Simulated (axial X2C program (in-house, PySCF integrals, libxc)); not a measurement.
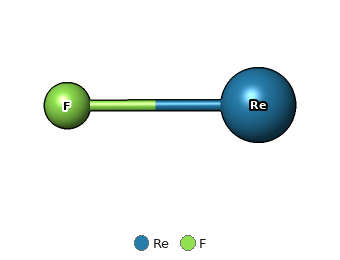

The molecule at the reference distance of 2.012 Å.

## ReF⁻: relativistic diatomic calculation

- system: ReF⁻, single determinant with M_S = 5/2 and |Λ| = 0.
- method: HF, spin-free X2C-1e, Re dyall-acv3z, F dyall-av3z (cores contracted) (axial X2C program (in-house, PySCF integrals, libxc))

Input file:
```
{"zs": [75, 9], "q": -1, "bas": ["dyall-acv3z", "dyall-av3z"], "levels": ["PBE0", "HF", "LDA"], "cc": true, "r0": 1.95, "thr": -2.0, "nmax": 90, "npts": 10, "nst": 2, "ntry": 6}
```

The line is the task of a batch: nuclear charges, charge, bases, the levels to run, a first guess of the distance and further settings. This report covers HF without spin-orbit coupling. The log is that of the reference distance 2.012 Å.

Hardware: 1 CPU thread, shared host.

The run was one of a batch that the task file lists, launched with:
```bash
python <driver script> task.json out
```

Output:
```
spin-free X2C-1e  HF
basis functions 248  fitting functions 1207  grid points 5080
iter        total energy     max residual
   1     -16787.995607102     9.12e-01
   2     -16788.048083487     1.69e-02
   3     -16788.051841345     1.73e-02
   4     -16788.053828897     2.12e-03
   5     -16788.054775427     1.48e-03
   6     -16788.055356653     9.68e-04
   7     -16788.055728306     7.30e-04
   8     -16788.055983789     3.64e-04
   9     -16788.056054828     2.35e-04
  10     -16788.056076038     1.15e-04
  11     -16788.056081304     4.44e-05
  12     -16788.056081892     1.63e-05
  13     -16788.056082025     9.85e-06
  14     -16788.056082074     3.86e-06
  15     -16788.056082079     1.58e-06
  16     -16788.056082079     4.90e-07
converged
one-electron -23412.59715281  Coulomb 6788.91212874  exact exchange -341.90317400  xc functional 0.00000000  nuclear repulsion 177.53211599
correlated 15  virtual 329  natural virtual 90  E(MP2) -0.417882024  MP2 remainder -0.040136603
iter   CCSD correlation   residual
   1     -0.372230617   1.68e-01
   2     -0.384254140   8.66e-02
   3     -0.389611876   5.17e-02
   4     -0.389572677   1.89e-02
   5     -0.389637276   8.44e-03
   6     -0.389762685   3.46e-03
   7     -0.389772695   1.64e-03
   8     -0.389771378   5.81e-04
   9     -0.389775538   2.39e-04
  10     -0.389773620   9.84e-05
  11     -0.389774415   3.88e-05
  12     -0.389773787   1.88e-05
  13     -0.389773665   8.55e-06
  14     -0.389773449   4.05e-06
  15     -0.389773416   2.14e-06
  16     -0.389773390   1.08e-06
  17     -0.389773391   5.50e-07
(T) -0.013437813954346223  T1 0.0690  D1 0.2494  max T2 0.076
```

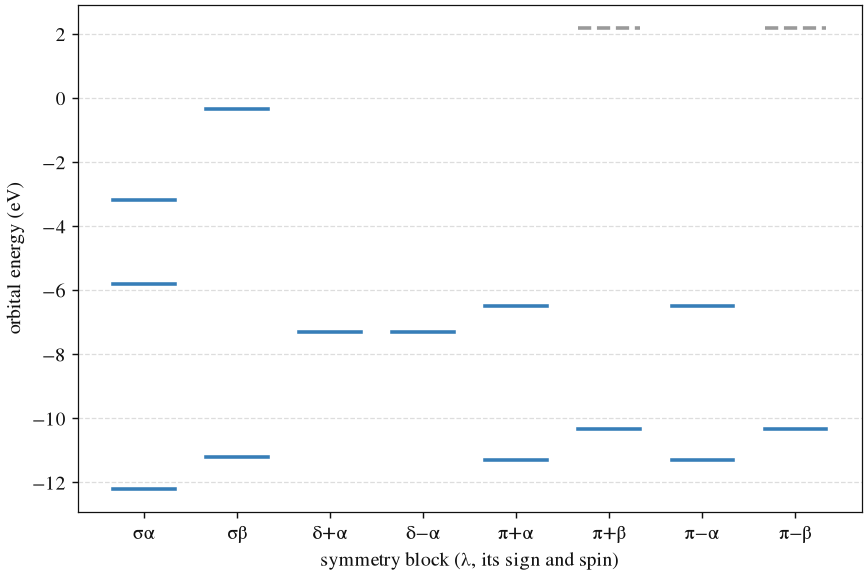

Orbital energies near the frontier at 2.01 Å, filled (solid) and empty (dashed); a label such as π−α means λ = −1 and α spin. The highest filled orbital (σβ; 83 % Re s, 7 % Re d) lies at −0.35 eV, the lowest empty one (π−β; 100 % Re p) at 2.19 eV.

Outcome:

- outcome: not converged in a step after the SCF shown
- largest ⟨S²⟩ along the curve: 9.06
- wall time: 2.6 s

Diagnosis:

The SCF whose log is shown converged, but a later step did not. The run therefore gave no full result. Hartree–Fock lacks correlation, so it usually binds too weakly.
